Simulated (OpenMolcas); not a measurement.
Excited-state calculation, with input and output: SiPH4F (part 1 of 3)

SiPH4F, SMILES F[SiH2]P, computed with RASPT2/ANO-RCC-VDZP, DKH2 (OpenMolcas 26.06).

The geometry comes from this level: GFN2-xTB.

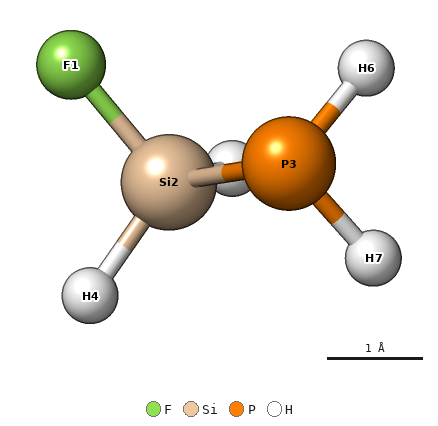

*The structure as given in the input (ball-and-stick view, seen at a tilt; atoms are numbered from 1 in the order of the input).*

Bond lengths as drawn: F–Si 1.61 Å, H–P 1.38 to 1.39 Å, H–Si 1.46 Å and P–Si 2.23 Å.

## Input
```
* FH4PSi RASPT2

&GATEWAY
  Coord
  7
  angstrom
  F       -2.031860      -0.051010       0.215420
  Si      -0.593690      -0.191470      -0.493940
  P        0.910130      -0.228590       1.157390
  H       -0.627200      -1.475450      -1.178880
  H       -0.552800       0.943750      -1.407540
  H        0.890820       1.137020       1.393510
  H        2.004600      -0.134240       0.314040
  Basis = ANO-RCC-VDZP
  Group = NoSym

&SEWARD

&RASSCF
  FileOrb = $CurrDir/step2.RasOrb
  Spin = 1
  Nactel = 4 3 3
  Inactive = 19
  Ras1 = 2
  Ras2 = 0
  Ras3 = 2
  CIRoot = 4 4 1
  OrbListing = Nothing
  OrbAppear = Compact

&CASPT2
  Multistate = all
  NoMultistate
```

Machine: 1 thread of Arm Neoverse V2, 24 GiB of memory available, shared host.

Command:
```bash
export MOLCAS_MEM=1860
pymolcas step5.inp > step5.log
```

## Output
```
--- Start Module: gateway ---

                                              &GATEWAY

                       available to each process: 1.9 GB of memory, 1 thread

++    Symmetry information:
      ---------------------

                    Character Table for C1

                             E
                    a        1  x, y, xy, Rz, z, xz, Ry, yz, Rx, I
--

++    Basis set information:
      ----------------------

      Basis set label: F.ANO-RCC...3S2P1D.

      Electronic valence basis set:
      ------------------
      Associated Effective Charge   9.000000 au
      Associated Actual Charge      9.000000 au
      Nuclear Model: Point charge

      Shell  nPrim  nBasis  Cartesian Spherical Contaminant
         s      14       3        X
         p       9       2        X
         d       4       1                 X

      Basis set label: SI.ANO-RCC...4S3P1D.

      Electronic valence basis set:
      ------------------
      Associated Effective Charge  14.000000 au
      Associated Actual Charge     14.000000 au
      Nuclear Model: Point charge

      Shell  nPrim  nBasis  Cartesian Spherical Contaminant
         s      17       4        X
         p      12       3        X
         d       5       1                 X

      Basis set label: P.ANO-RCC...4S3P1D.

      Electronic valence basis set:
      ------------------
      Associated Effective Charge  15.000000 au
      Associated Actual Charge     15.000000 au
      Nuclear Model: Point charge

      Shell  nPrim  nBasis  Cartesian Spherical Contaminant
         s      17       4        X
         p      12       3        X
         d       5       1                 X

      Basis set label: H.ANO-RCC...2S1P.

      Electronic valence basis set:
      ------------------
      Associated Effective Charge   1.000000 au
      Associated Actual Charge      1.000000 au
      Nuclear Model: Point charge

      Shell  nPrim  nBasis  Cartesian Spherical Contaminant
         s       8       2        X
         p       4       1        X
--

++    Molecular structure info:
      -------------------------

                    ************************************************
                    **** Cartesian Coordinates / bohr, angstrom ****
                    ************************************************

     Center  Label                x              y              z                     x              y              z
        1      F1              -3.839659      -0.096395       0.407085             -2.031860      -0.051010       0.215420
        2      SI2             -1.121912      -0.361826      -0.933411             -0.593690      -0.191470      -0.493940
        3      P3               1.719896      -0.431972       2.187150              0.910130      -0.228590       1.157390
        4      H4              -1.185236      -2.788196      -2.227760             -0.627200      -1.475450      -1.178880
        5      H5              -1.044641       1.783429      -2.659865             -0.552800       0.943750      -1.407540
        6      H6               1.683406       2.148656       2.633352              0.890820       1.137020       1.393510
        7      H7               3.788145      -0.253677       0.593450              2.004600      -0.134240       0.314040

                    ***************************************
                    *    InterNuclear Distances / bohr    *
                    ***************************************

               1 F1            2 SI2           3 P3            4 H4            5 H5            6 H6
    1 F1       0.000000
    2 SI2      3.041962        0.000000
    3 P3       5.847213        4.221220        0.000000
    4 H4       4.608054        2.750750        5.786452        0.000000
    5 H5       4.555442        2.754765        6.003684        4.594153        0.000000
    6 H6       6.364021        5.185955        2.619174        7.498802        5.966052        0.000000
    7 H7       7.631701        5.143117        2.617121        6.254401        6.171683        3.789767

               7 H7
    7 H7       0.000000

                    *******************************************
                    *    InterNuclear Distances / angstrom    *
                    *******************************************

               1 F1            2 SI2           3 P3            4 H4            5 H5            6 H6
    1 F1       0.000000
    2 SI2      1.609737        0.000000
    3 P3       3.094212        2.233773        0.000000
    4 H4       2.438477        1.455634        3.062058        0.000000
    5 H5       2.410636        1.457759        3.177013        2.431121        0.000000
    6 H6       3.367695        2.744289        1.386007        3.968195        3.157099        0.000000
    7 H7       4.038522        2.721620        1.384921        3.309687        3.265914        2.005458

               7 H7
    7 H7       0.000000

                    **************************************
                    *    Valence Bond Angles / degree    *
                    **************************************
                          Atom centers                 Phi
                      4 H4       2 SI2      5 H5       113.12
                      6 H6       3 P3       7 H7        92.73
--

            Nuclear Potential Energy            154.02640484 au

--- Stop Module: gateway /rc=_RC_ALL_IS_WELL_ ---

--- Start Module: seward ---

                                              &SEWARD

                       available to each process: 1.9 GB of memory, 1 thread

               SEWARD will generate:
                  Multipole Moment integrals up to order  2
                  Kinetic Energy integrals
                  Nuclear Attraction integrals (point charge)
                  One-Electron Hamiltonian integrals
                  Velocity integrals
                  Relativistic Douglas-Kroll-Hess integrals:
                    - Parametrization         : EXP
                    - DKH order of Hamiltonian: 2
                    - DKH order of Properties : 0
                         - multipole moment operators
                         - electric potential operators
                         - contact operators
                  Orbital angular momentum around ( -0.5830  -0.2981   0.5817 )
                  Velocity quadrupole around ( -0.5830  -0.2981   0.5817 )
                  Atomic mean-field integrals
                  Two-Electron Repulsion integrals

                   Integrals are discarded if absolute value <: 1.00E-14
                   Integral cutoff threshold is set to       <: 1.00E-16

            Nuclear Potential Energy            154.02640484 au

      Basis set specifications :
      Symmetry species         a
      Basis functions           70

--- Stop Module: seward /rc=_RC_ALL_IS_WELL_ ---
--- Module seward spent 5 seconds ---

--- Start Module: rasscf ---

                                              &RASSCF

                       available to each process: 1.9 GB of memory, 1 thread

      Header of the ONEINT file:
      --------------------------

      OrdInt status: non-squared

      Cartesian coordinates in angstrom:
      -----------------------------------------------------
      No.  Label        X            Y            Z
      -----------------------------------------------------
       1   F1        -2.03186000  -0.05101000   0.21542000
       2   SI2       -0.59369000  -0.19147000  -0.49394000
       3   P3         0.91013000  -0.22859000   1.15739000
       4   H4        -0.62720000  -1.47545000  -1.17888000
       5   H5        -0.55280000   0.94375000  -1.40754000
       6   H6         0.89082000   1.13702000   1.39351000
       7   H7         2.00460000  -0.13424000   0.31404000
      -----------------------------------------------------
      Nuclear repulsion energy =  154.02640484

++    Wave function specifications:
      -----------------------------

      Number of closed shell electrons          38
      Number of electrons in active shells       4
      Max number of holes in RAS1 space          3
      Max nr of electrons in RAS3 space          3
      Number of inactive orbitals               19
      Number of active orbitals                  4
      Number of secondary orbitals              47
      Spin quantum number                      0.0
      State symmetry                             1
--

++    Orbital specifications:
      -----------------------

      Symmetry species                           1
                                                 a
      Frozen orbitals                            0
      Inactive orbitals                         19
      Active orbitals                            4
      RAS1 orbitals                              2
      RAS2 orbitals                              0
      RAS3 orbitals                              2
      Secondary orbitals                        47
      Deleted orbitals                           0
      Number of basis functions                 70
--

++    CI expansion specifications:
      ----------------------------

      Number of CSFs                            19
      Number of spin combinations               20
      Number of determinants                    35
      Number of root(s) required                 4
      Root chosen for geometry opt.              4
      CI roots used                              1     2     3     4
      weights                                0.250 0.250 0.250 0.250
      highest root included in the CI            4
      max. size of the explicit Hamiltonian     19
--

++    Optimization specifications:
      ----------------------------

      RASSCF algorithm: Conventional
      Maximum number of macro iterations       200
      Maximum number of SX iterations          100
      Threshold for RASSCF energy            1.000E-08
      Threshold for max MO rotation          1.000E-01
      Threshold for max BLB element          1.000E-04
      Level shift parameter                  5.000E-01
      Make Quasi-Newton update
--

      The MO-coefficients are taken from the file:
      step2.RasOrb
      Title: RASSCF average (pseudo-natural) orbitals

      Total molecular charge    0.00

      ************************************************************************************************************************
      *                                            Wave function control section                                             *
      ************************************************************************************************************************

                                         RASSCF iterations: Energy and convergence statistics
                                         ----------------------------------------------------

          iter iter root      energy       change     param      element    value   shift minimum  type update hh:mm:ss
 Nr of preliminary CI iterations:   1
        1   1    3    0  -732.84801434    0.00E+00  -2.49E-05   20  22 1  3.71E-06   0.37   0.00    SX    NO    0:00:00
        2   1    3    0  -732.84801434   -6.25E-10  -2.07E-05   20  22 1  3.70E-06   0.37   0.00    SX    NO    0:00:00
        3   1    3    0  -732.84801434   -3.79E-10  -1.73E-05   20  22 1  3.70E-06   0.37   0.00    SX    NO    0:00:00
        4   1    3    0  -732.84801434   -2.69E-10  -1.45E-05   20  22 1  3.69E-06   0.37   0.00    SX    NO    0:00:00
      Convergence after  4 iterations
        5   1    3    0  -732.84801434   -2.13E-10  -1.45E-05   20  22 1  3.68E-06   0.37   0.00    SX    NO    0:00:00

      ************************************************************************************************************************
                                                      Wave function printout:
                       occupation of active orbitals, and spin coupling of open shells (u,d: Spin up or down)
      ************************************************************************************************************************

      Note: transformation to natural orbitals
      has been made, which may change the order of the CSFs.

      printout of CI-coefficients larger than  0.05 for root  1
      energy=    -733.059681
      conf/sym  1111     Coeff  Weight
             1  2200  -0.99708 0.99416
             8  2002   0.05639 0.00318

      printout of CI-coefficients larger than  0.05 for root  2
      energy=    -732.812175
      conf/sym  1111     Coeff  Weight
             4  u2d0  -0.67392 0.45417
             5  u20d   0.73597 0.54165

      printout of CI-coefficients larger than  0.05 for root  3
      energy=    -732.805990
      conf/sym  1111     Coeff  Weight
             2  2ud0   0.10228 0.01046
             4  u2d0  -0.72887 0.53125
             5  u20d  -0.67500 0.45563

      printout of CI-coefficients larger than  0.05 for root  4
      energy=    -732.714211
      conf/sym  1111     Coeff  Weight
             2  2ud0   0.99264 0.98534
             4  u2d0   0.10379 0.01077

      Natural orbitals and occupation numbers for root  1
      sym 1:   1.999177   1.992704   0.000377   0.007742

      Natural orbitals and occupation numbers for root  2
      sym 1:   1.051359   1.996389   0.003266   0.948986

      Natural orbitals and occupation numbers for root  3
      sym 1:   1.016077   1.991719   0.984380   0.007824

      Natural orbitals and occupation numbers for root  4
      sym 1:   1.996972   1.038098   0.961772   0.003158

      ************************************************************************************************************************
      *                                                    Final results                                                     *
      ************************************************************************************************************************

++    Final optimization conditions:
      ------------------------------

      Average CI energy                            -732.84801434
      RASSCF energy for state  4                   -732.71421116
      Super-CI energy                                -0.00000000
      RASSCF energy change                           -0.00000000
      Max change in MO coefficients               1.875E-05
      Max non-diagonal density matrix element    -1.451E-05
      Maximum BLB matrix element                  3.681E-06
      (orbital pair  20,  22 in symmetry   1)
      Norm of electronic gradient            1.324E-01
--
```

Time and hardware: the OpenMolcas run behind this (7 atoms in its input) took 10 s of wall time on one thread of Arm Neoverse V2. The machine was shared with other jobs, which can slow a run.
